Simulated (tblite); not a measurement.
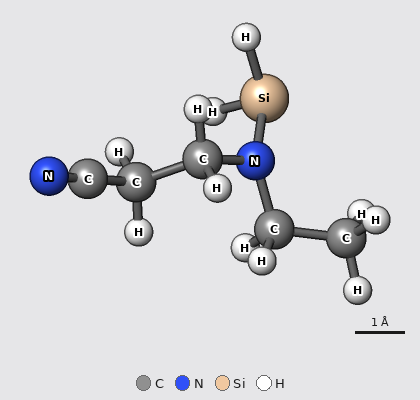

Figure 1. The input geometry (ball-and-stick view, seen at a tilt). Bond lengths as drawn: C–C 1.47 to 1.53 Å, C–H 1.09 to 1.11 Å, C–N 1.16 to 1.49 Å, H–Si 1.48 to 1.49 Å and N–Si 1.74 Å.

# Geometry relaxation of C$_{5}$H$_{11}$N$_{2}$Si (charge −1)

The run: geometry relaxation of C$_{5}$H$_{11}$N$_{2}$Si, charge −1, SMILES CCN([SiH2-])CCC#N. Method and program: GFN2-xTB geometry optimisation, gas phase (tblite 0.8.0).

## The input
```
{"job": {"xc": "GFN2-xTB", "basis": "xTB", "kind": "relax"}, "charge": -1, "multiplicity": 1}
C     -2.279400     0.641800    -1.781500
C     -1.229900    -0.133200    -1.021000
N     -0.089000     0.699900    -0.548500
Si    -0.301200     1.991900     0.592500
C      1.171200    -0.066200    -0.605600
C      1.302300    -1.178200     0.434800
C      2.589000    -1.874900     0.274900
N      3.604300    -2.430900     0.156300
H     -2.801400     1.365600    -1.143700
H     -1.851200     1.176900    -2.625000
H     -3.045800    -0.045900    -2.176500
H     -1.691400    -0.658100    -0.159200
H     -0.874500    -0.920400    -1.682600
H     -0.569700     1.302700     1.884500
H      1.013600     2.657800     0.720200
H      2.020000     0.628300    -0.508800
H      1.287900    -0.486600    -1.617300
H      1.246700    -0.764800     1.448400
H      0.488700    -1.896500     0.343100
```

The first line tells a small driver script what to run in tblite; the rest is the geometry in Å.

Run on 1 CPU thread, shared host.

Launch command:
```bash
OMP_NUM_THREADS=1 python <driver script> task.json out
```

## Log
```
step      E/eV     max force
  0    -652.76283    2.523
  1    -652.93118    0.791
  2    -652.97072    1.538
  3    -652.98077    2.108
  4    -653.01899    0.451
  5    -653.04508    0.493
  6    -653.06114    0.525
  7    -653.07019    0.259
  8    -653.07845    0.193
  9    -653.08540    0.285
 10    -653.09000    0.197
 11    -653.09435    0.200
 12    -653.09954    0.242
 13    -653.10557    0.379
 14    -653.11102    0.333
 15    -653.11459    0.174
 16    -653.11688    0.153
 17    -653.11867    0.154
 18    -653.12002    0.126
 19    -653.12102    0.098
 20    -653.12186    0.083
 21    -653.12264    0.102
 22    -653.12343    0.092
 23    -653.12421    0.081
 24    -653.12506    0.085
 25    -653.12607    0.114
 26    -653.12717    0.114
 27    -653.12820    0.130
 28    -653.12928    0.134
 29    -653.13063    0.128
 30    -653.13224    0.146
 31    -653.13402    0.142
 32    -653.13574    0.132
 33    -653.13723    0.097
 34    -653.13857    0.140
 35    -653.13970    0.115
 36    -653.14058    0.091
 37    -653.14135    0.094
 38    -653.14201    0.084
 39    -653.14239    0.069
 40    -653.14258    0.042
 41    -653.14270    0.036
 42    -653.14285    0.053
 43    -653.14305    0.067
 44    -653.14322    0.049
 45    -653.14334    0.033
 46    -653.14345    0.031
 47    -653.14358    0.050
 48    -653.14374    0.054
 49    -653.14387    0.031
 50    -653.14396    0.022
 51    -653.14403    0.033
 52    -653.14410    0.039
 53    -653.14416    0.026
 54    -653.14420    0.013
 55    -653.14423    0.018
 56    -653.14428    0.031
 57    -653.14433    0.034
 58    -653.14439    0.023
 59    -653.14445    0.016
 60    -653.14451    0.029
 61    -653.14459    0.044
 62    -653.14470    0.049
 63    -653.14483    0.033
 64    -653.14496    0.029
 65    -653.14509    0.033
 66    -653.14521    0.026
 67    -653.14527    0.094
 68    -653.14532    0.059
 69    -653.14536    0.025
 70    -653.14540    0.012
 71    -653.14543    0.014
 72    -653.14546    0.017
 73    -653.14549    0.013
 74    -653.14552    0.010
 75    -653.14554    0.011
 76    -653.14557    0.013
 77    -653.14558    0.009
 78    -653.14560    0.009
 79    -653.14563    0.012
 80    -653.14567    0.017
 81    -653.14572    0.016
 82    -653.14576    0.016
 83    -653.14581    0.016
 84    -653.14586    0.020
 85    -653.14592    0.025
 86    -653.14597    0.018
 87    -653.14600    0.013
 88    -653.14602    0.010
 89    -653.14604    0.015
 90    -653.14606    0.015
 91    -653.14608    0.011
 92    -653.14609    0.008
 93    -653.14610    0.008
 94    -653.14611    0.009
 95    -653.14612    0.006
 96    -653.14613    0.004
 97    -653.14613    0.005
 98    -653.14614    0.006
 99    -653.14614    0.005
100    -653.14615    0.004
101    -653.14615    0.004
102    -653.14615    0.004
103    -653.14616    0.004
104    -653.14616    0.004
105    -653.14616    0.004
106    -653.14616    0.003
107    -653.14616    0.002
```

## Trajectory as extended XYZ (Å, eV, eV/Å), 12 frames, from step=0 to step=107
```
19
Properties=species:S:1:pos:R:3:forces:R:3 step=0 energy=-652.76283
C    -2.2794    0.6418   -1.7815   -0.8460   0.2790  -0.0040
C    -1.2299   -0.1332   -1.0210    1.0720   0.8910   1.0970
N    -0.0890    0.6999   -0.5485    0.3790  -2.1090  -1.3310
Si   -0.3012    1.9919    0.5925   -0.9190   0.5080   0.0100
C     1.1712   -0.0662   -0.6056   -0.7520   1.2070  -0.4340
C     1.3023   -1.1782    0.4348    1.2820  -0.8030   0.2810
C     2.5890   -1.8749    0.2749   -0.6510   0.1360   0.2970
N     3.6043   -2.4309    0.1563   -0.5870   0.4010  -0.0560
H    -2.8014    1.3656   -1.1437    0.3760  -0.1210  -0.0490
H    -1.8512    1.1769   -2.6250    0.1540   0.0160   0.0840
H    -3.0458   -0.0459   -2.1765    0.2520   0.0620   0.1000
H    -1.6914   -0.6581   -0.1592   -0.1260   0.2020  -0.0400
H    -0.8745   -0.9204   -1.6826    0.4140  -0.1520  -0.1990
H    -0.5697    1.3027    1.8845    0.2610  -0.0610   0.2120
H     1.0136    2.6578    0.7202    0.1610  -0.3020   0.0500
H     2.0200    0.6283   -0.5088   -0.3160   0.0710   0.2910
H     1.2879   -0.4866   -1.6173   -0.1280  -0.2400  -0.0620
H     1.2467   -0.7648    1.4484    0.0600   0.1650  -0.0740
H     0.4887   -1.8965    0.3431   -0.0860  -0.1530  -0.1720
19
Properties=species:S:1:pos:R:3:forces:R:3 step=9 energy=-653.08540
C    -2.2665    0.6571   -1.7634    0.0480  -0.0250   0.0080
C    -1.1962   -0.1253   -1.0054   -0.0180  -0.0750  -0.0160
N    -0.0784    0.6513   -0.5993   -0.0040   0.0410  -0.0020
Si   -0.4040    1.9908    0.5325    0.0000  -0.1170   0.0190
C     1.1456   -0.0417   -0.6329    0.0470   0.0820  -0.0630
C     1.3132   -1.1850    0.4438   -0.0720  -0.0140   0.1030
C     2.5505   -1.8733    0.3117    0.2540  -0.0380  -0.1240
N     3.5664   -2.3990    0.1343   -0.2260   0.1020   0.0490
H    -2.7408    1.3810   -1.1082    0.0710   0.0180   0.0570
H    -1.8208    1.1889   -2.5993    0.0480   0.0190  -0.0080
H    -3.0070   -0.0481   -2.1423   -0.0790   0.0510  -0.0240
H    -1.6989   -0.6166   -0.1443    0.0220  -0.0550   0.0060
H    -0.8331   -0.9274   -1.6754   -0.0980  -0.0700   0.0350
H    -0.5042    1.2906    1.8682   -0.0550  -0.0960  -0.0120
H     0.9771    2.5340    0.7067    0.0780  -0.0040  -0.1040
H     1.9470    0.6834   -0.4701    0.0420  -0.0230  -0.0280
H     1.2942   -0.5236   -1.6251    0.0530   0.0940   0.0710
H     1.2518   -0.7231    1.4341   -0.1040   0.0110  -0.0240
H     0.4943   -1.9047    0.3191   -0.0050   0.0990   0.0580
19
Properties=species:S:1:pos:R:3:forces:R:3 step=19 energy=-653.12102
C    -2.2491    0.6561   -1.7505   -0.0010   0.0040  -0.0080
C    -1.1982   -0.1627   -1.0085   -0.0160   0.0050  -0.0040
N    -0.0851    0.6399   -0.6346   -0.0090   0.0010  -0.0030
Si   -0.4109    1.9446    0.5338   -0.0640  -0.0690  -0.0260
C     1.1533   -0.0231   -0.6419    0.0020  -0.0200   0.0160
C     1.2965   -1.1486    0.4545   -0.0110  -0.0080   0.0050
C     2.5319   -1.8358    0.3193    0.0360  -0.0140  -0.0160
N     3.5356   -2.3728    0.1234    0.0190   0.0030   0.0280
H    -2.6579    1.3952   -1.0661    0.0050   0.0130  -0.0030
H    -1.7792    1.1836   -2.5769    0.0110  -0.0080  -0.0200
H    -3.0381    0.0101   -2.1374   -0.0260   0.0040   0.0280
H    -1.6904   -0.6342   -0.1296    0.0080  -0.0160  -0.0090
H    -0.8615   -0.9879   -1.6644   -0.0040   0.0360   0.0050
H    -0.5059    1.1993    1.8492    0.0400  -0.0330  -0.0250
H     0.9799    2.4736    0.6353    0.0540   0.0460   0.0540
H     1.9424    0.7120   -0.4620   -0.0070   0.0010  -0.0320
H     1.3421   -0.5003   -1.6262    0.0040  -0.0050   0.0250
H     1.2093   -0.6779    1.4377   -0.0060   0.0450  -0.0200
H     0.4754   -1.8621    0.3298   -0.0350   0.0140   0.0060
19
Properties=species:S:1:pos:R:3:forces:R:3 step=29 energy=-653.13063
C    -2.2509    0.6630   -1.7475   -0.0300   0.0250  -0.0320
C    -1.2018   -0.1704   -1.0208   -0.0120   0.0480  -0.0190
N    -0.0855    0.6358   -0.6578    0.0020  -0.0170  -0.0420
Si   -0.4101    1.9096    0.5480   -0.0780  -0.0720   0.0050
C     1.1538   -0.0264   -0.6594   -0.0060  -0.0370   0.0470
C     1.2917   -1.1308    0.4564    0.0190   0.0270  -0.0120
C     2.5264   -1.8226    0.3326   -0.0860   0.0550   0.0780
N     3.5372   -2.3541    0.1664    0.0650  -0.0470  -0.0120
H    -2.6153    1.4312   -1.0677    0.0270  -0.0230  -0.0020
H    -1.7814    1.1568   -2.5955   -0.0320  -0.0020  -0.0250
H    -3.0738    0.0393   -2.1002    0.0070  -0.0010   0.0250
H    -1.6866   -0.6518   -0.1423    0.0290   0.0280  -0.0060
H    -0.8758   -0.9897   -1.6892    0.0260   0.0360   0.0160
H    -0.4520    1.1019    1.8257   -0.0080  -0.0170   0.0540
H     0.9623    2.4839    0.6766    0.0570  -0.0050  -0.0260
H     1.9389    0.7145   -0.4883    0.0190  -0.0040  -0.0380
H     1.3509   -0.5229   -1.6317   -0.0410   0.0280  -0.0230
H     1.2056   -0.6273    1.4223    0.0390   0.0260   0.0460
H     0.4567   -1.8306    0.3573    0.0030  -0.0460  -0.0340
19
Properties=species:S:1:pos:R:3:forces:R:3 step=38 energy=-653.14201
C    -2.2590    0.6774   -1.7597   -0.0180   0.0190   0.0030
C    -1.1973   -0.1560   -1.0514   -0.0130   0.0180   0.0010
N    -0.0804    0.6467   -0.6810   -0.0050  -0.0270  -0.0090
Si   -0.4198    1.8471    0.5941   -0.0460  -0.0190   0.0300
C     1.1525   -0.0311   -0.6792    0.0020  -0.0150   0.0140
C     1.2958   -1.1033    0.4667    0.0250   0.0230  -0.0390
C     2.5297   -1.7998    0.3723   -0.0660   0.0430   0.0290
N     3.5357   -2.3483    0.2357    0.0550  -0.0270  -0.0040
H    -2.5624    1.4718   -1.0789    0.0010   0.0040  -0.0200
H    -1.8332    1.1318   -2.6528   -0.0130  -0.0180   0.0210
H    -3.1154    0.0615   -2.0397    0.0270   0.0140   0.0140
H    -1.6700   -0.6409   -0.1703   -0.0230  -0.0290  -0.0200
H    -0.8718   -0.9684   -1.7272    0.0120   0.0090   0.0080
H    -0.3970    0.9829    1.8454   -0.0010   0.0250  -0.0150
H     0.9351    2.4655    0.6992    0.0470  -0.0110  -0.0030
H     1.9525    0.7028   -0.5487    0.0060   0.0170   0.0110
H     1.3194   -0.5496   -1.6441    0.0070  -0.0240  -0.0100
H     1.2108   -0.5689    1.4185    0.0020   0.0010  -0.0050
H     0.4648   -1.8117    0.3857   -0.0010  -0.0030  -0.0060
19
Properties=species:S:1:pos:R:3:forces:R:3 step=48 energy=-653.14374
C    -2.2618    0.6830   -1.7591   -0.0180   0.0090  -0.0080
C    -1.2009   -0.1570   -1.0567   -0.0120   0.0120  -0.0090
N    -0.0848    0.6410   -0.6768    0.0020  -0.0200  -0.0160
Si   -0.4179    1.8363    0.6044   -0.0060   0.0100  -0.0010
C     1.1515   -0.0316   -0.6836    0.0020  -0.0150   0.0140
C     1.3008   -1.0955    0.4664    0.0170  -0.0020  -0.0200
C     2.5354   -1.7917    0.3830   -0.0430   0.0250   0.0210
N     3.5402   -2.3453    0.2569    0.0380  -0.0090  -0.0030
H    -2.5530    1.4883   -1.0857    0.0150  -0.0180   0.0040
H    -1.8438    1.1241   -2.6620   -0.0030  -0.0110   0.0070
H    -3.1248    0.0698   -2.0216    0.0000   0.0170  -0.0040
H    -1.6807   -0.6568   -0.1869    0.0140   0.0030   0.0030
H    -0.8724   -0.9609   -1.7412    0.0030   0.0040   0.0010
H    -0.3928    0.9739    1.8538   -0.0030   0.0050   0.0030
H     0.9464    2.4426    0.7011    0.0100  -0.0050   0.0070
H     1.9499    0.7056   -0.5603   -0.0040   0.0170   0.0090
H     1.3170   -0.5548   -1.6468   -0.0140  -0.0060  -0.0040
H     1.2099   -0.5548    1.4147    0.0040  -0.0100  -0.0120
H     0.4720   -1.8069    0.3853   -0.0020  -0.0060   0.0100
19
Properties=species:S:1:pos:R:3:forces:R:3 step=58 energy=-653.14439
C    -2.2649    0.6862   -1.7588   -0.0060   0.0050  -0.0020
C    -1.2044   -0.1593   -1.0622   -0.0050   0.0040  -0.0040
N    -0.0882    0.6373   -0.6790    0.0040  -0.0160   0.0040
Si   -0.4142    1.8355    0.6028    0.0000   0.0020  -0.0060
C     1.1481   -0.0345   -0.6863    0.0070  -0.0090   0.0090
C     1.3029   -1.0961    0.4654    0.0060   0.0000  -0.0060
C     2.5415   -1.7860    0.3885   -0.0150   0.0110   0.0130
N     3.5507   -2.3343    0.2720    0.0050   0.0070  -0.0050
H    -2.5404    1.4937   -1.0816    0.0020  -0.0030  -0.0050
H    -1.8505    1.1214   -2.6660    0.0050   0.0050   0.0090
H    -3.1368    0.0837   -2.0160    0.0040  -0.0030   0.0140
H    -1.6813   -0.6649   -0.1939    0.0010   0.0090  -0.0010
H    -0.8741   -0.9594   -1.7502   -0.0060   0.0030  -0.0040
H    -0.3999    0.9767    1.8552   -0.0090  -0.0050  -0.0070
H     0.9581    2.4252    0.7066   -0.0030   0.0010   0.0000
H     1.9433    0.7064   -0.5628    0.0090  -0.0010  -0.0050
H     1.3126   -0.5578   -1.6499   -0.0030  -0.0030   0.0050
H     1.2105   -0.5521    1.4118   -0.0020  -0.0090  -0.0090
H     0.4774   -1.8122    0.3892    0.0060   0.0010   0.0000
19
Properties=species:S:1:pos:R:3:forces:R:3 step=68 energy=-653.14532
C    -2.2675    0.6996   -1.7516   -0.0090   0.0010   0.0000
C    -1.2075   -0.1588   -1.0707   -0.0030   0.0040  -0.0010
N    -0.0851    0.6285   -0.6875   -0.0010  -0.0090   0.0060
Si   -0.4101    1.8344    0.5877    0.0020  -0.0030  -0.0050
C     1.1479   -0.0495   -0.6919   -0.0030  -0.0050   0.0070
C     1.3060   -1.1024    0.4686   -0.0030   0.0160  -0.0100
C     2.5580   -1.7689    0.4052    0.0350  -0.0160  -0.0060
N     3.5820   -2.2917    0.2949   -0.0530   0.0240   0.0070
H    -2.5182    1.5107   -1.0686   -0.0030   0.0030  -0.0040
H    -1.8640    1.1294   -2.6663    0.0010  -0.0040   0.0070
H    -3.1518    0.1075   -1.9890    0.0000  -0.0010  -0.0070
H    -1.6848   -0.6677   -0.2043    0.0180   0.0040   0.0050
H    -0.8873   -0.9558   -1.7674    0.0020   0.0020   0.0020
H    -0.4409    0.9713    1.8358    0.0000  -0.0010   0.0020
H     0.9698    2.3981    0.7171    0.0060  -0.0020   0.0070
H     1.9473    0.6889   -0.5773   -0.0030  -0.0050  -0.0080
H     1.3054   -0.5812   -1.6518    0.0060  -0.0040   0.0080
H     1.1999   -0.5523    1.4099   -0.0060  -0.0050  -0.0070
H     0.4912   -1.8307    0.3921    0.0150   0.0030  -0.0030
19
Properties=species:S:1:pos:R:3:forces:R:3 step=77 energy=-653.14558
C    -2.2696    0.7016   -1.7492   -0.0010   0.0010   0.0000
C    -1.2082   -0.1579   -1.0713    0.0010   0.0030  -0.0020
N    -0.0838    0.6281   -0.6912    0.0010   0.0020   0.0000
Si   -0.4069    1.8341    0.5847    0.0030   0.0020  -0.0010
C     1.1477   -0.0525   -0.6944   -0.0010  -0.0020   0.0020
C     1.3057   -1.1013    0.4686    0.0010   0.0040  -0.0040
C     2.5610   -1.7616    0.4093    0.0020  -0.0080   0.0010
N     3.5854   -2.2829    0.3011   -0.0040   0.0060   0.0040
H    -2.5182    1.5147   -1.0680   -0.0030  -0.0050   0.0040
H    -1.8659    1.1301   -2.6643   -0.0010  -0.0020   0.0010
H    -3.1551    0.1111   -1.9863    0.0050  -0.0020   0.0000
H    -1.6794   -0.6679   -0.2023   -0.0030   0.0030  -0.0050
H    -0.8907   -0.9533   -1.7708    0.0020  -0.0040   0.0070
H    -0.4497    0.9703    1.8324    0.0000  -0.0040  -0.0020
H     0.9755    2.3893    0.7245    0.0060  -0.0030   0.0030
H     1.9482    0.6854   -0.5848    0.0000  -0.0060  -0.0020
H     1.3045   -0.5903   -1.6511   -0.0030   0.0080  -0.0030
H     1.1926   -0.5517    1.4091   -0.0060   0.0000  -0.0040
H     0.4971   -1.8360    0.3888    0.0020   0.0080   0.0010
19
Properties=species:S:1:pos:R:3:forces:R:3 step=87 energy=-653.14600
C    -2.2720    0.7027   -1.7444    0.0010  -0.0020   0.0000
C    -1.2075   -0.1545   -1.0692    0.0020   0.0030   0.0000
N    -0.0796    0.6307   -0.6989    0.0030   0.0090  -0.0090
Si   -0.3923    1.8380    0.5789    0.0000  -0.0010   0.0020
C     1.1483   -0.0563   -0.7038    0.0010  -0.0020   0.0020
C     1.3017   -1.0999    0.4636    0.0010   0.0000  -0.0040
C     2.5632   -1.7490    0.4200    0.0030  -0.0110  -0.0020
N     3.5934   -2.2609    0.3214   -0.0020   0.0040   0.0080
H    -2.5256    1.5113   -1.0600   -0.0050  -0.0020  -0.0060
H    -1.8702    1.1362   -2.6579    0.0020   0.0030   0.0040
H    -3.1537    0.1079   -1.9849   -0.0010   0.0010   0.0050
H    -1.6755   -0.6599   -0.1960    0.0010   0.0000  -0.0010
H    -0.8935   -0.9537   -1.7662   -0.0090  -0.0020   0.0010
H    -0.4706    0.9648    1.8186   -0.0050  -0.0010   0.0050
H     1.0003    2.3609    0.7450   -0.0010  -0.0020  -0.0030
H     1.9541    0.6767   -0.5998   -0.0050   0.0000  -0.0010
H     1.2976   -0.5974   -1.6599    0.0060   0.0010   0.0050
H     1.1721   -0.5468    1.4002    0.0070  -0.0020  -0.0060
H     0.5000   -1.8414    0.3783    0.0010   0.0040   0.0000
19
Properties=species:S:1:pos:R:3:forces:R:3 step=97 energy=-653.14613
C    -2.2739    0.7038   -1.7425    0.0030  -0.0030   0.0020
C    -1.2076   -0.1525   -1.0688    0.0010  -0.0010   0.0030
N    -0.0773    0.6321   -0.7039   -0.0010   0.0030   0.0000
Si   -0.3882    1.8374    0.5770    0.0010   0.0000  -0.0020
C     1.1496   -0.0575   -0.7080   -0.0010   0.0020  -0.0020
C     1.3015   -1.0999    0.4602    0.0010   0.0010   0.0010
C     2.5642   -1.7472    0.4229    0.0000  -0.0010   0.0020
N     3.5975   -2.2543    0.3347    0.0020  -0.0050   0.0000
H    -2.5310    1.5114   -1.0584    0.0020  -0.0010  -0.0010
H    -1.8721    1.1391   -2.6552   -0.0030   0.0020   0.0010
H    -3.1541    0.1069   -1.9830   -0.0010   0.0010  -0.0020
H    -1.6729   -0.6554   -0.1928   -0.0020  -0.0010   0.0000
H    -0.8980   -0.9541   -1.7652   -0.0030   0.0030   0.0000
H    -0.4799    0.9616    1.8146   -0.0010  -0.0010  -0.0030
H     1.0073    2.3495    0.7510   -0.0020   0.0000   0.0010
H     1.9558    0.6751   -0.6048   -0.0010  -0.0010  -0.0010
H     1.2988   -0.5998   -1.6632    0.0010   0.0020   0.0000
H     1.1707   -0.5455    1.3957    0.0000   0.0010   0.0000
H     0.5000   -1.8414    0.3746    0.0030   0.0000   0.0000
19
Properties=species:S:1:pos:R:3:forces:R:3 step=107 energy=-653.14616
C    -2.2745    0.7040   -1.7416    0.0010  -0.0010   0.0010
C    -1.2079   -0.1523   -1.0685    0.0010  -0.0010   0.0000
N    -0.0770    0.6323   -0.7053    0.0000   0.0000   0.0000
Si   -0.3878    1.8378    0.5754    0.0010  -0.0010  -0.0010
C     1.1501   -0.0571   -0.7092    0.0000   0.0000  -0.0020
C     1.3031   -1.0991    0.4594    0.0000   0.0010   0.0000
C     2.5655   -1.7472    0.4244   -0.0020   0.0010   0.0000
N     3.5977   -2.2571    0.3390    0.0000  -0.0010  -0.0010
H    -2.5318    1.5109   -1.0569    0.0000  -0.0010   0.0000
H    -1.8734    1.1406   -2.6539    0.0000  -0.0010   0.0010
H    -3.1546    0.1071   -1.9829    0.0010   0.0010   0.0000
H    -1.6728   -0.6543   -0.1917    0.0000   0.0000  -0.0010
H    -0.8998   -0.9545   -1.7646    0.0010   0.0010  -0.0010
H    -0.4840    0.9599    1.8110   -0.0020   0.0000   0.0010
H     1.0083    2.3471    0.7532   -0.0010   0.0000   0.0010
H     1.9560    0.6759   -0.6066    0.0000   0.0000   0.0000
H     1.2997   -0.5995   -1.6643    0.0000  -0.0010  -0.0010
H     1.1711   -0.5440    1.3944    0.0010   0.0000   0.0010
H     0.5024   -1.8414    0.3737   -0.0010   0.0010   0.0010
```

## Summary

| quantity | value |
| --- | --- |
| outcome | converged |
| total energy | −653.1462 eV |
| wall time | 2.5 s |
| peak memory | 0.18 GiB |

Hardware: one thread of Intel Xeon at 2.5 GHz. The machine was shared with other jobs.
